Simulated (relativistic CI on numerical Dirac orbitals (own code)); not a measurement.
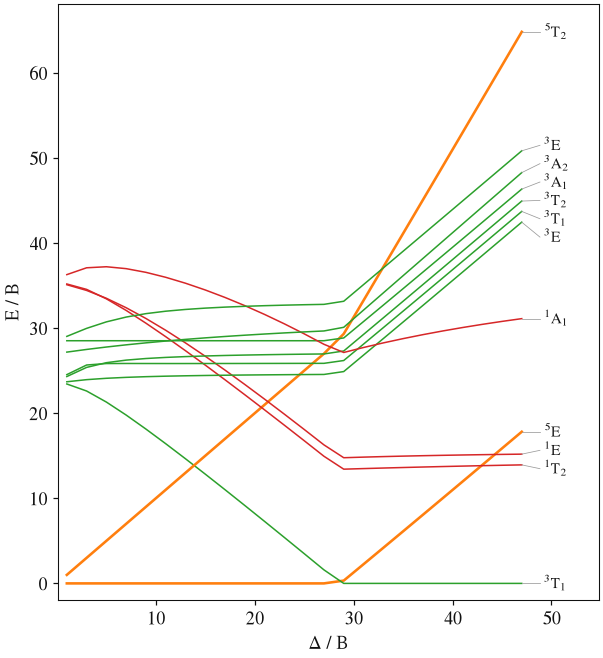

Term energies above the ground term against the cubic field splitting, with B = 500 cm⁻¹, C = 2,440 cm⁻¹. Parametric ligand-field model of a d shell (Racah B and C, crystal field, no spin-orbit coupling), computed by exact diagonalisation. Parity subscripts are left off.

**Which d count and geometry does this diagram belong to?**

d⁴ in an octahedral field (d⁶ in a tetrahedral field gives the same diagram). The ground state changes: ⁵E from Δ/B = 1.00, then ³T₁ from Δ/B = 29.0. This is a change of spin, from S = 2.0 to S = 1.0, between Δ/B = 27.0 and Δ/B = 29.0. At Δ/B = 35.0 the lowest spin-allowed transitions from ³T₁ go to ³E at 15,400 cm⁻¹ (651 nm), ³T₁ at 16,000 cm⁻¹ (625 nm) and ³T₂ at 16,600 cm⁻¹ (603 nm).
